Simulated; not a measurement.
Run report: Si$_{2}$NH$_{9}$F$_{2}$, molecular dynamics (part 1 of 4)

The run: molecular dynamics of Si$_{2}$NH$_{9}$F$_{2}$. Method and program: RKS r2SCAN-D4/def2-SVP.

It belongs to a series of runs on one base structure; here: dynamics from the highest image of the converged band. Figures and captions count atoms from 1; the log counts them from 0 in places.

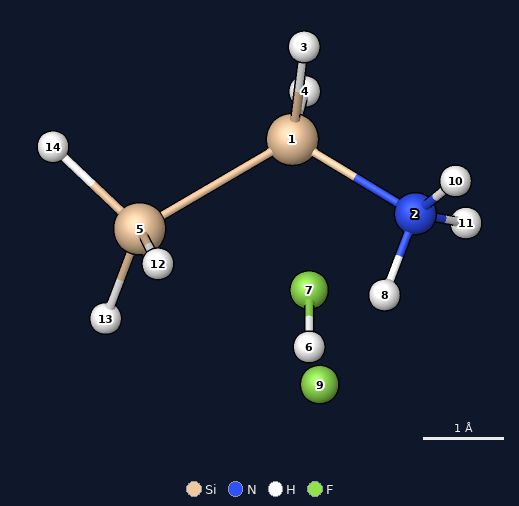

Figure 1. The input geometry (ball-and-stick view, seen at a tilt; atoms are numbered from 1 in the order of the input). Bond lengths as drawn: F–H 1.09 Å, H–N 1.02 to 1.12 Å, H–Si 1.48 to 1.51 Å, N–Si 1.88 Å and Si–Si 2.34 Å.

Input file
```yaml
crystal:
  periodic: [false, false, false]
  atoms:
    - { symbol: Si, position_ang: [-0.868199, -0.511386, -0.517143] }
    - { symbol: "N", position_ang: [0.43428, -1.538152, 0.367079] }
    - { symbol: H, position_ang: [-0.815726, -1.237134, -1.841804] }
    - { symbol: H, position_ang: [-2.22876, -0.787636, 0.003758] }
    - { symbol: Si, position_ang: [-0.05754, 1.632254, -0.971398] }
    - { symbol: H, position_ang: [0.352454, 0.483715, 1.642104] }
    - { symbol: F, position_ang: [-0.71248, 0.249171, 1.694105] }
    - { symbol: H, position_ang: [1.138342, -0.766058, 0.758007] }
    - { symbol: F, position_ang: [1.509015, 0.470408, 1.302371] }
    - { symbol: H, position_ang: [0.895167, -2.241745, -0.212982] }
    - { symbol: H, position_ang: [0.039306, -1.983678, 1.199209] }
    - { symbol: H, position_ang: [1.335004, 1.489256, -1.490381] }
    - { symbol: H, position_ang: [-0.124413, 2.584155, 0.16582] }
    - { symbol: H, position_ang: [-0.896551, 2.156833, -2.098745] }
basis:
  gaussian: { orbitals: def2-SVP }
hamiltonian:
  xc: r2scan
  dispersion: d4
md:
  timestep: 0.5
  n_steps: 200
  ensemble: nve
  temperature: 300.0
  initial_velocities: maxwell_boltzmann
  seed: 8364
```

Launch command:
```bash
dft run input.yaml --threads 4 --pin off --max-ram 5120MiB --backend cpu --events-out ev --progress --plain --runs-dir out
```

What the program printed
```
Engine: dft, aarch64-unknown-linux-gnu
Functional definition: r2SCAN
  parameter k0 = 0.174
  parameter k1 = 0.065
  parameter a1 = 4.9479
  exchange = r2scan_x(k0 = k0, k1 = k1, a1 = a1)
  correlation = r2scan_c
1382 factors; their error is unknown
mean field evaluation 1: about -22805.9049 eV, gradient 5.7e1 eV
mean field evaluation 2: about -22799.4975 eV, gradient 8.2e1 eV
mean field evaluation 4: about -22811.6544 eV, gradient 2.4e0 eV
mean field evaluation 8: about -22811.6704 eV, gradient 6.4e-2 eV
mean field evaluation 16: about -22811.5695 eV, gradient 7.4e-5 eV
mean field -22811.56948940 eV, -838.3097164982 hartree, gradient 1.3e-5 eV, S^2 0.000000; 0 other end points of the search recorded, 0 dependent functions left out
the calculation of the forces begins
reference -22811.56950032 eV, -838.3097168998 hartree; 31, 31 occupied and 92, 92 virtual orbitals, 1382 factors
md step     0: t =     0.00 fs  T =   300.0 K  F+E_penalty+E_count = -22811.64466062 eV  E_kin = 0.465336 eV  conserved = -22811.17932462 eV  (28 SCF iters)
these checks for a lower state are left out or cut short: starts, cluster_reference, orbital_swaps, neighbouring_geometries, increment
1382 factors; their error is unknown
mean field -22811.56273680 eV, -838.3094683450 hartree, gradient 7.3e-6 eV, S^2 0.000000; 0 other end points of the search recorded, 0 dependent functions left out
the calculation of the forces begins
reference -22811.56274771 eV, -838.3094687459 hartree; 31, 31 occupied and 92, 92 virtual orbitals, 1382 factors
md step     1: t =     0.50 fs  T =   295.7 K  F+E_penalty+E_count = -22811.63792402 eV  E_kin = 0.458697 eV  conserved = -22811.17922737 eV  (32 SCF iters)
[... from here on the SCF iterations and repeated set-up lines of each step are left out, up to the last step ...]
md step     2: t =     1.00 fs  T =   283.7 K  F+E_penalty+E_count = -22811.61906815 eV  E_kin = 0.440088 eV  conserved = -22811.17898064 eV  (32 SCF iters)
md step     3: t =     1.50 fs  T =   266.4 K  F+E_penalty+E_count = -22811.59190938 eV  E_kin = 0.413244 eV  conserved = -22811.17866569 eV  (32 SCF iters)
md step     4: t =     2.00 fs  T =   246.9 K  F+E_penalty+E_count = -22811.56132080 eV  E_kin = 0.382926 eV  conserved = -22811.17839461 eV  (31 SCF iters)
md step     5: t =     2.50 fs  T =   227.8 K  F+E_penalty+E_count = -22811.53152838 eV  E_kin = 0.353279 eV  conserved = -22811.17824970 eV  (32 SCF iters)
md step     6: t =     3.00 fs  T =   210.6 K  F+E_penalty+E_count = -22811.50483984 eV  E_kin = 0.326598 eV  conserved = -22811.17824160 eV  (31 SCF iters)
md step     7: t =     3.50 fs  T =   195.4 K  F+E_penalty+E_count = -22811.48147224 eV  E_kin = 0.303162 eV  conserved = -22811.17830987 eV  (31 SCF iters)
md step     8: t =     4.00 fs  T =   181.9 K  F+E_penalty+E_count = -22811.46044557 eV  E_kin = 0.282074 eV  conserved = -22811.17837155 eV  (31 SCF iters)
md step     9: t =     4.50 fs  T =   169.2 K  F+E_penalty+E_count = -22811.44082646 eV  E_kin = 0.262451 eV  conserved = -22811.17837503 eV  (31 SCF iters)
md step    10: t =     5.00 fs  T =   157.4 K  F+E_penalty+E_count = -22811.42253445 eV  E_kin = 0.244215 eV  conserved = -22811.17831963 eV  (31 SCF iters)
md step    11: t =     5.50 fs  T =   147.1 K  F+E_penalty+E_count = -22811.40639046 eV  E_kin = 0.228149 eV  conserved = -22811.17824149 eV  (31 SCF iters)
md step    12: t =     6.00 fs  T =   138.9 K  F+E_penalty+E_count = -22811.39358637 eV  E_kin = 0.215400 eV  conserved = -22811.17818652 eV  (31 SCF iters)
md step    13: t =     6.50 fs  T =   133.3 K  F+E_penalty+E_count = -22811.38497318 eV  E_kin = 0.206783 eV  conserved = -22811.17819008 eV  (31 SCF iters)
md step    14: t =     7.00 fs  T =   130.4 K  F+E_penalty+E_count = -22811.38050384 eV  E_kin = 0.202239 eV  conserved = -22811.17826449 eV  (30 SCF iters)
md step    15: t =     7.50 fs  T =   129.3 K  F+E_penalty+E_count = -22811.37902419 eV  E_kin = 0.200625 eV  conserved = -22811.17839947 eV  (31 SCF iters)
md step    16: t =     8.00 fs  T =   128.9 K  F+E_penalty+E_count = -22811.37845344 eV  E_kin = 0.199894 eV  conserved = -22811.17855979 eV  (31 SCF iters)
md step    17: t =     8.50 fs  T =   127.4 K  F+E_penalty+E_count = -22811.37633577 eV  E_kin = 0.197640 eV  conserved = -22811.17869529 eV  (31 SCF iters)
md step    18: t =     9.00 fs  T =   123.7 K  F+E_penalty+E_count = -22811.37064254 eV  E_kin = 0.191893 eV  conserved = -22811.17874963 eV  (28 SCF iters)
md step    19: t =     9.50 fs  T =   117.3 K  F+E_penalty+E_count = -22811.36064289 eV  E_kin = 0.181962 eV  conserved = -22811.17868137 eV  (31 SCF iters)
md step    20: t =    10.00 fs  T =   109.0 K  F+E_penalty+E_count = -22811.34753000 eV  E_kin = 0.169043 eV  conserved = -22811.17848746 eV  (30 SCF iters)
md step    21: t =    10.50 fs  T =   100.7 K  F+E_penalty+E_count = -22811.33442972 eV  E_kin = 0.156207 eV  conserved = -22811.17822228 eV  (31 SCF iters)
md step    22: t =    11.00 fs  T =    95.1 K  F+E_penalty+E_count = -22811.32552194 eV  E_kin = 0.147531 eV  conserved = -22811.17799089 eV  (31 SCF iters)
md step    23: t =    11.50 fs  T =    94.4 K  F+E_penalty+E_count = -22811.32440723 eV  E_kin = 0.146503 eV  conserved = -22811.17790470 eV  (31 SCF iters)
md step    24: t =    12.00 fs  T =    99.5 K  F+E_penalty+E_count = -22811.33241194 eV  E_kin = 0.154396 eV  conserved = -22811.17801605 eV  (31 SCF iters)
md step    25: t =    12.50 fs  T =   109.3 K  F+E_penalty+E_count = -22811.34779746 eV  E_kin = 0.169514 eV  conserved = -22811.17828323 eV  (32 SCF iters)
md step    26: t =    13.00 fs  T =   121.1 K  F+E_penalty+E_count = -22811.36640488 eV  E_kin = 0.187814 eV  conserved = -22811.17859111 eV  (32 SCF iters)
md step    27: t =    13.50 fs  T =   131.9 K  F+E_penalty+E_count = -22811.38339427 eV  E_kin = 0.204575 eV  conserved = -22811.17881966 eV  (32 SCF iters)
md step    28: t =    14.00 fs  T =   139.4 K  F+E_penalty+E_count = -22811.39509248 eV  E_kin = 0.216191 eV  conserved = -22811.17890099 eV  (31 SCF iters)
md step    29: t =    14.50 fs  T =   142.6 K  F+E_penalty+E_count = -22811.40007776 eV  E_kin = 0.221242 eV  conserved = -22811.17883602 eV  (32 SCF iters)
md step    30: t =    15.00 fs  T =   142.2 K  F+E_penalty+E_count = -22811.39921878 eV  E_kin = 0.220544 eV  conserved = -22811.17867432 eV  (31 SCF iters)
md step    31: t =    15.50 fs  T =   139.5 K  F+E_penalty+E_count = -22811.39493817 eV  E_kin = 0.216455 eV  conserved = -22811.17848284 eV  (32 SCF iters)
md step    32: t =    16.00 fs  T =   136.6 K  F+E_penalty+E_count = -22811.39017474 eV  E_kin = 0.211853 eV  conserved = -22811.17832152 eV  (32 SCF iters)
md step    33: t =    16.50 fs  T =   134.9 K  F+E_penalty+E_count = -22811.38744112 eV  E_kin = 0.209215 eV  conserved = -22811.17822654 eV  (32 SCF iters)
md step    34: t =    17.00 fs  T =   135.4 K  F+E_penalty+E_count = -22811.38821620 eV  E_kin = 0.210005 eV  conserved = -22811.17821081 eV  (32 SCF iters)
md step    35: t =    17.50 fs  T =   138.3 K  F+E_penalty+E_count = -22811.39273300 eV  E_kin = 0.214468 eV  conserved = -22811.17826492 eV  (32 SCF iters)
md step    36: t =    18.00 fs  T =   143.0 K  F+E_penalty+E_count = -22811.40014941 eV  E_kin = 0.221794 eV  conserved = -22811.17835545 eV  (31 SCF iters)
md step    37: t =    18.50 fs  T =   148.7 K  F+E_penalty+E_count = -22811.40905759 eV  E_kin = 0.230619 eV  conserved = -22811.17843907 eV  (32 SCF iters)
md step    38: t =    19.00 fs  T =   154.5 K  F+E_penalty+E_count = -22811.41817896 eV  E_kin = 0.239706 eV  conserved = -22811.17847275 eV  (32 SCF iters)
md step    39: t =    19.50 fs  T =   160.3 K  F+E_penalty+E_count = -22811.42702045 eV  E_kin = 0.248583 eV  conserved = -22811.17843730 eV  (32 SCF iters)
md step    40: t =    20.00 fs  T =   166.2 K  F+E_penalty+E_count = -22811.43614570 eV  E_kin = 0.257789 eV  conserved = -22811.17835641 eV  (31 SCF iters)
md step    41: t =    20.50 fs  T =   173.1 K  F+E_penalty+E_count = -22811.44678387 eV  E_kin = 0.268488 eV  conserved = -22811.17829605 eV  (32 SCF iters)
md step    42: t =    21.00 fs  T =   181.5 K  F+E_penalty+E_count = -22811.45981952 eV  E_kin = 0.281490 eV  conserved = -22811.17832986 eV  (32 SCF iters)
md step    43: t =    21.50 fs  T =   191.0 K  F+E_penalty+E_count = -22811.47469003 eV  E_kin = 0.296202 eV  conserved = -22811.17848756 eV  (32 SCF iters)
md step    44: t =    22.00 fs  T =   200.0 K  F+E_penalty+E_count = -22811.48895016 eV  E_kin = 0.310223 eV  conserved = -22811.17872706 eV  (31 SCF iters)
md step    45: t =    22.50 fs  T =   206.3 K  F+E_penalty+E_count = -22811.49892490 eV  E_kin = 0.319972 eV  conserved = -22811.17895338 eV  (31 SCF iters)
md step    46: t =    23.00 fs  T =   207.7 K  F+E_penalty+E_count = -22811.50116346 eV  E_kin = 0.322095 eV  conserved = -22811.17906846 eV  (31 SCF iters)
md step    47: t =    23.50 fs  T =   203.0 K  F+E_penalty+E_count = -22811.49391636 eV  E_kin = 0.314893 eV  conserved = -22811.17902383 eV  (32 SCF iters)
md step    48: t =    24.00 fs  T =   192.8 K  F+E_penalty+E_count = -22811.47790404 eV  E_kin = 0.299072 eV  conserved = -22811.17883158 eV  (32 SCF iters)
md step    49: t =    24.50 fs  T =   179.0 K  F+E_penalty+E_count = -22811.45614456 eV  E_kin = 0.277592 eV  conserved = -22811.17855233 eV  (32 SCF iters)
md step    50: t =    25.00 fs  T =   164.2 K  F+E_penalty+E_count = -22811.43302175 eV  E_kin = 0.254753 eV  conserved = -22811.17826841 eV  (32 SCF iters)
md step    51: t =    25.50 fs  T =   151.5 K  F+E_penalty+E_count = -22811.41299749 eV  E_kin = 0.234940 eV  conserved = -22811.17805797 eV  (32 SCF iters)
md step    52: t =    26.00 fs  T =   142.7 K  F+E_penalty+E_count = -22811.39938282 eV  E_kin = 0.221409 eV  conserved = -22811.17797401 eV  (31 SCF iters)
md step    53: t =    26.50 fs  T =   138.9 K  F+E_penalty+E_count = -22811.39350179 eV  E_kin = 0.215470 eV  conserved = -22811.17803207 eV  (32 SCF iters)
md step    54: t =    27.00 fs  T =   139.4 K  F+E_penalty+E_count = -22811.39445167 eV  E_kin = 0.216246 eV  conserved = -22811.17820531 eV  (31 SCF iters)
md step    55: t =    27.50 fs  T =   142.5 K  F+E_penalty+E_count = -22811.39951990 eV  E_kin = 0.221087 eV  conserved = -22811.17843307 eV  (32 SCF iters)
md step    56: t =    28.00 fs  T =   146.0 K  F+E_penalty+E_count = -22811.40514717 eV  E_kin = 0.226512 eV  conserved = -22811.17863551 eV  (28 SCF iters)
md step    57: t =    28.50 fs  T =   147.9 K  F+E_penalty+E_count = -22811.40818090 eV  E_kin = 0.229442 eV  conserved = -22811.17873890 eV  (32 SCF iters)
md step    58: t =    29.00 fs  T =   147.2 K  F+E_penalty+E_count = -22811.40701439 eV  E_kin = 0.228308 eV  conserved = -22811.17870605 eV  (32 SCF iters)
md step    59: t =    29.50 fs  T =   144.1 K  F+E_penalty+E_count = -22811.40214358 eV  E_kin = 0.223585 eV  conserved = -22811.17855818 eV  (32 SCF iters)
md step    60: t =    30.00 fs  T =   140.2 K  F+E_penalty+E_count = -22811.39581176 eV  E_kin = 0.217437 eV  conserved = -22811.17837451 eV  (32 SCF iters)
md step    61: t =    30.50 fs  T =   137.0 K  F+E_penalty+E_count = -22811.39080389 eV  E_kin = 0.212554 eV  conserved = -22811.17825004 eV  (32 SCF iters)
md step    62: t =    31.00 fs  T =   135.9 K  F+E_penalty+E_count = -22811.38900667 eV  E_kin = 0.210767 eV  conserved = -22811.17823983 eV  (31 SCF iters)
md step    63: t =    31.50 fs  T =   136.8 K  F+E_penalty+E_count = -22811.39056886 eV  E_kin = 0.212240 eV  conserved = -22811.17832853 eV  (32 SCF iters)
md step    64: t =    32.00 fs  T =   139.0 K  F+E_penalty+E_count = -22811.39411911 eV  E_kin = 0.215671 eV  conserved = -22811.17844797 eV  (32 SCF iters)
md step    65: t =    32.50 fs  T =   141.4 K  F+E_penalty+E_count = -22811.39778218 eV  E_kin = 0.219254 eV  conserved = -22811.17852855 eV  (32 SCF iters)
md step    66: t =    33.00 fs  T =   142.9 K  F+E_penalty+E_count = -22811.40025965 eV  E_kin = 0.221725 eV  conserved = -22811.17853472 eV  (31 SCF iters)
md step    67: t =    33.50 fs  T =   143.7 K  F+E_penalty+E_count = -22811.40138335 eV  E_kin = 0.222905 eV  conserved = -22811.17847804 eV  (31 SCF iters)
md step    68: t =    34.00 fs  T =   144.1 K  F+E_penalty+E_count = -22811.40197466 eV  E_kin = 0.223576 eV  conserved = -22811.17839855 eV  (30 SCF iters)
md step    69: t =    34.50 fs  T =   145.0 K  F+E_penalty+E_count = -22811.40324623 eV  E_kin = 0.224904 eV  conserved = -22811.17834192 eV  (31 SCF iters)
md step    70: t =    35.00 fs  T =   146.8 K  F+E_penalty+E_count = -22811.40608712 eV  E_kin = 0.227745 eV  conserved = -22811.17834193 eV  (31 SCF iters)
md step    71: t =    35.50 fs  T =   149.6 K  F+E_penalty+E_count = -22811.41051033 eV  E_kin = 0.232096 eV  conserved = -22811.17841399 eV  (31 SCF iters)
md step    72: t =    36.00 fs  T =   152.7 K  F+E_penalty+E_count = -22811.41541000 eV  E_kin = 0.236861 eV  conserved = -22811.17854894 eV  (31 SCF iters)
md step    73: t =    36.50 fs  T =   154.7 K  F+E_penalty+E_count = -22811.41870065 eV  E_kin = 0.239985 eV  conserved = -22811.17871569 eV  (31 SCF iters)
md step    74: t =    37.00 fs  T =   154.1 K  F+E_penalty+E_count = -22811.41782808 eV  E_kin = 0.238965 eV  conserved = -22811.17886312 eV  (29 SCF iters)
md step    75: t =    37.50 fs  T =   149.4 K  F+E_penalty+E_count = -22811.41059032 eV  E_kin = 0.231661 eV  conserved = -22811.17892934 eV  (31 SCF iters)
md step    76: t =    38.00 fs  T =   140.0 K  F+E_penalty+E_count = -22811.39609631 eV  E_kin = 0.217233 eV  conserved = -22811.17886333 eV  (31 SCF iters)
md step    77: t =    38.50 fs  T =   126.9 K  F+E_penalty+E_count = -22811.37553740 eV  E_kin = 0.196886 eV  conserved = -22811.17865165 eV  (31 SCF iters)
md step    78: t =    39.00 fs  T =   112.2 K  F+E_penalty+E_count = -22811.35235373 eV  E_kin = 0.174014 eV  conserved = -22811.17834016 eV  (31 SCF iters)
md step    79: t =    39.50 fs  T =    98.9 K  F+E_penalty+E_count = -22811.33147776 eV  E_kin = 0.153447 eV  conserved = -22811.17803123 eV  (31 SCF iters)
md step    80: t =    40.00 fs  T =    90.2 K  F+E_penalty+E_count = -22811.31774679 eV  E_kin = 0.139906 eV  conserved = -22811.17784039 eV  (31 SCF iters)
md step    81: t =    40.50 fs  T =    87.9 K  F+E_penalty+E_count = -22811.31414347 eV  E_kin = 0.136308 eV  conserved = -22811.17783527 eV  (31 SCF iters)
md step    82: t =    41.00 fs  T =    92.0 K  F+E_penalty+E_count = -22811.32077099 eV  E_kin = 0.142772 eV  conserved = -22811.17799936 eV  (31 SCF iters)
md step    83: t =    41.50 fs  T =   101.1 K  F+E_penalty+E_count = -22811.33509197 eV  E_kin = 0.156843 eV  conserved = -22811.17824933 eV  (31 SCF iters)
md step    84: t =    42.00 fs  T =   112.6 K  F+E_penalty+E_count = -22811.35319232 eV  E_kin = 0.174706 eV  conserved = -22811.17848606 eV  (31 SCF iters)
md step    85: t =    42.50 fs  T =   124.2 K  F+E_penalty+E_count = -22811.37131071 eV  E_kin = 0.192670 eV  conserved = -22811.17864093 eV  (31 SCF iters)
md step    86: t =    43.00 fs  T =   134.2 K  F+E_penalty+E_count = -22811.38692687 eV  E_kin = 0.208234 eV  conserved = -22811.17869246 eV  (30 SCF iters)
md step    87: t =    43.50 fs  T =   142.1 K  F+E_penalty+E_count = -22811.39912574 eV  E_kin = 0.220466 eV  conserved = -22811.17865938 eV  (31 SCF iters)
md step    88: t =    44.00 fs  T =   148.1 K  F+E_penalty+E_count = -22811.40833708 eV  E_kin = 0.229757 eV  conserved = -22811.17858050 eV  (31 SCF iters)
md step    89: t =    44.50 fs  T =   152.9 K  F+E_penalty+E_count = -22811.41573171 eV  E_kin = 0.237234 eV  conserved = -22811.17849774 eV  (31 SCF iters)
md step    90: t =    45.00 fs  T =   157.4 K  F+E_penalty+E_count = -22811.42255055 eV  E_kin = 0.244103 eV  conserved = -22811.17844718 eV  (31 SCF iters)
md step    91: t =    45.50 fs  T =   161.9 K  F+E_penalty+E_count = -22811.42955825 eV  E_kin = 0.251114 eV  conserved = -22811.17844442 eV  (31 SCF iters)
md step    92: t =    46.00 fs  T =   166.5 K  F+E_penalty+E_count = -22811.43677810 eV  E_kin = 0.258292 eV  conserved = -22811.17848581 eV  (31 SCF iters)
md step    93: t =    46.50 fs  T =   170.9 K  F+E_penalty+E_count = -22811.44356365 eV  E_kin = 0.265018 eV  conserved = -22811.17854530 eV  (28 SCF iters)
md step    94: t =    47.00 fs  T =   174.3 K  F+E_penalty+E_count = -22811.44901871 eV  E_kin = 0.270437 eV  conserved = -22811.17858146 eV  (31 SCF iters)
md step    95: t =    47.50 fs  T =   176.7 K  F+E_penalty+E_count = -22811.45264493 eV  E_kin = 0.274092 eV  conserved = -22811.17855319 eV  (31 SCF iters)
md step    96: t =    48.00 fs  T =   178.3 K  F+E_penalty+E_count = -22811.45495164 eV  E_kin = 0.276505 eV  conserved = -22811.17844627 eV  (31 SCF iters)
md step    97: t =    48.50 fs  T =   180.1 K  F+E_penalty+E_count = -22811.45764381 eV  E_kin = 0.279351 eV  conserved = -22811.17829261 eV  (31 SCF iters)
md step    98: t =    49.00 fs  T =   183.7 K  F+E_penalty+E_count = -22811.46310262 eV  E_kin = 0.284936 eV  conserved = -22811.17816707 eV  (31 SCF iters)
md step    99: t =    49.50 fs  T =   190.2 K  F+E_penalty+E_count = -22811.47323992 eV  E_kin = 0.295091 eV  conserved = -22811.17814853 eV  (30 SCF iters)
md step   100: t =    50.00 fs  T =   199.9 K  F+E_penalty+E_count = -22811.48830419 eV  E_kin = 0.310033 eV  conserved = -22811.17827080 eV  (31 SCF iters)
md step   101: t =    50.50 fs  T =   211.4 K  F+E_penalty+E_count = -22811.50638106 eV  E_kin = 0.327884 eV  conserved = -22811.17849709 eV  (31 SCF iters)
md step   102: t =    51.00 fs  T =   222.6 K  F+E_penalty+E_count = -22811.52395243 eV  E_kin = 0.345211 eV  conserved = -22811.17874148 eV  (31 SCF iters)
md step   103: t =    51.50 fs  T =   231.0 K  F+E_penalty+E_count = -22811.53720518 eV  E_kin = 0.358289 eV  conserved = -22811.17891634 eV  (31 SCF iters)
md step   104: t =    52.00 fs  T =   234.9 K  F+E_penalty+E_count = -22811.54339281 eV  E_kin = 0.364424 eV  conserved = -22811.17896908 eV  (31 SCF iters)
```

Timing: the r2SCAN-D4/def2-SVP dynamics run behind this (14 atoms in its input) took 15 min of wall time on 4 threads of Arm Neoverse N1, with a peak memory of 0.22 GiB. The host was shared, so the time is rough. The program was a development build.
